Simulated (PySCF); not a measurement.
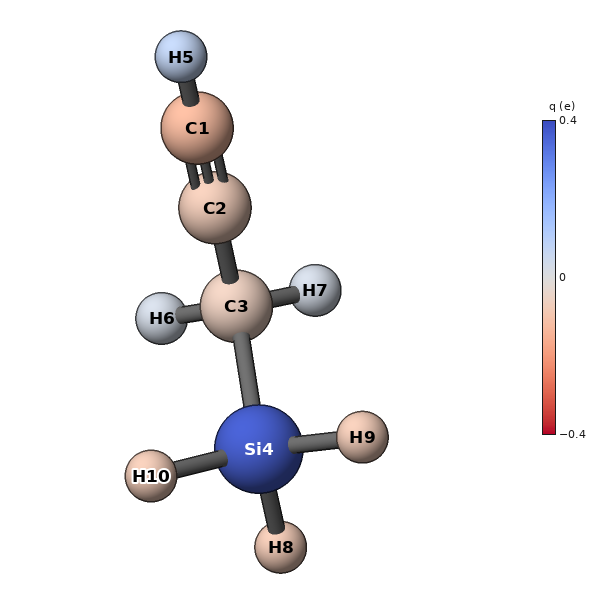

Atoms are coloured by their Hirshfeld charges. The geometry was computed by an optimisation with PBE0-D3(BJ)/def2-SVP. No frequency run is at hand to confirm it as a minimum. Level of theory: PBE0/STO-3G, gas phase (PySCF 2.14.0).

List the Hirshfeld charges.

```csv
atom,value (e)
C1,−0.12
C2,−0.07
C3,−0.06
Si4,0.36
H5,0.07
H6,0.03
H7,0.03
H8,−0.08
H9,−0.08
H10,−0.08
```

Timing: the PBE0/STO-3G NMR shielding run behind this (10 atoms in its input) took 3.4 s of wall time on one thread of Arm Neoverse N1, with a peak memory of 0.35 GiB. The host was shared with other jobs, which can slow a run.
